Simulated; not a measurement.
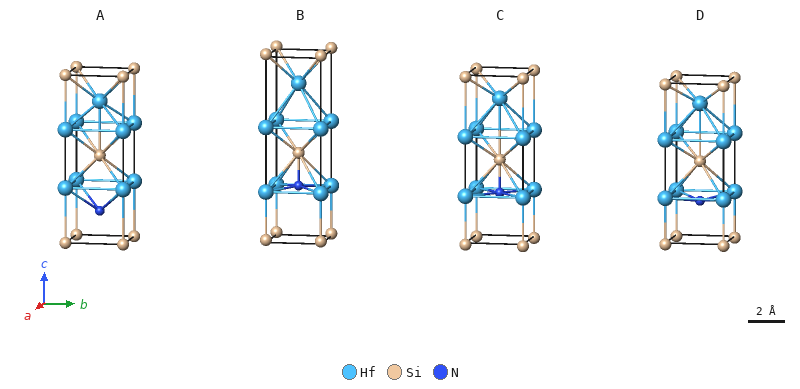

4 geometries from one relaxation of crystalline Hf3Si2N (a generated structure, set up in P4mm) (coarse preliminary run), in shuffled order. The picture is a ball-and-stick view of the cell of the calculation, seen slightly off an axis.

All numbers below come from an electronic-structure code, DFT PBE, scalar-relativistic, plane waves, PAW. Set-up: plane-wave cutoff 420 eV; k-point mesh 6 × 6 × 2; occupations gaussian; smearing width 0.1 eV; no spin polarisation; cell and atoms relaxed; force threshold 0.04 eV/Å; at most 70 steps.

Q: Put them in the order of the run, from the start to the converged end.

A: A, D, C, B. They are steps 0, 4, 9, 16, at +865 meV per atom, +174 meV per atom, +48.8 meV per atom relative to the last. The largest move relative to the cell is that of the N atom, 1.24 Å along +c. By element the largest moves are N 1.24 Å, Hf 0.58 Å, Si 0.38 Å. The drawn cell changes at constant volume: a = b 3.295 → 3.133 Å (−4.9 %), c 9.512 → 10.527 Å (+10.7 %). Some distances before and after: Hf–N 3.294 → 4.727 Å, N–Si 3.141 → 1.858 Å, Hf–Si 3.094 → 4.148 Å, Hf–Si 3.076 → 3.942 Å. Among the angles between lasting bonds that change: Hf–N–Hf 115.0° → 170.7°, Hf–N–Hf 73.2° → 89.6°, Hf–Si–Hf 108.9° → 101.0°. The space group stays P4mm (No. 99). After 13 accepted moves (16 points after the start) the energy has fallen by 865 meV per atom. The largest force component goes from 4 to 0.014 eV/Å. Pressure: −1.84 GPa at the start and 0.12 GPa at the end. The line search rejected the trial steps at points 12, 14 of the run, counted from 0. The SCF was repeated once at an unchanged geometry on a basis and grid sized afresh for the cell, which shifted the energy by 1.5 meV per atom at most. The run took 6.8 min on 1 thread of Intel(R) Xeon(R) Processor @ 2.50GHz (Skylake/Cascade Lake), with other jobs on the host, peak memory 0.43 GiB.
